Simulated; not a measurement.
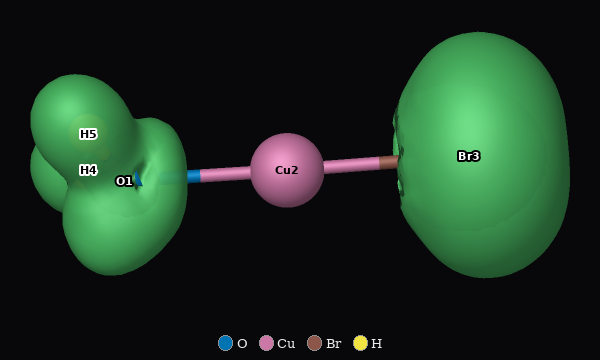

Figure. BrCuH2O. Isosurface of the ELF at 0.75 (green), seen from one side. Only the valence region is drawn (cores and ρ < 0.01 e/Å³ removed).

Geometry: PBE0-D4/def2-TZVP.

Method: RKS PBE0-D4/def2-TZVPP.

```tsv
atom	x (Å)	y (Å)	z (Å)
O	-0.6866	0.7193	-0.3677
Cu	0.7045	-0.4008	0.4541
Br	2.2535	-1.6804	1.3594
H	-1.5934	0.4698	-0.1641
H	-0.6280	0.8183	-1.3231
```

> Where are the electrons localised?

The ELF exceeds this value in one ring or bowl of non-bonding electrons around Br and one joined region spread over several atoms (H, O), in which their bonds and any lone pairs are merged.

Values along some short contacts:
Cu–O (1.97 Å): the ELF peaks at about 0.90 in the valence shell of O, 0.6 Å from its nucleus, and is about 0.10 at the midpoint. Cu–Br (2.20 Å): the ELF peaks at about 0.70 in the valence shell of Br, 0.9 Å from its nucleus, and is about 0.50 at the midpoint.

Cost: a run of the PBE0-D4/def2-TZVPP single point behind this (5 atoms in its input) took 2.9 s of wall time on 2 threads (processor not recorded). The program was a development build.
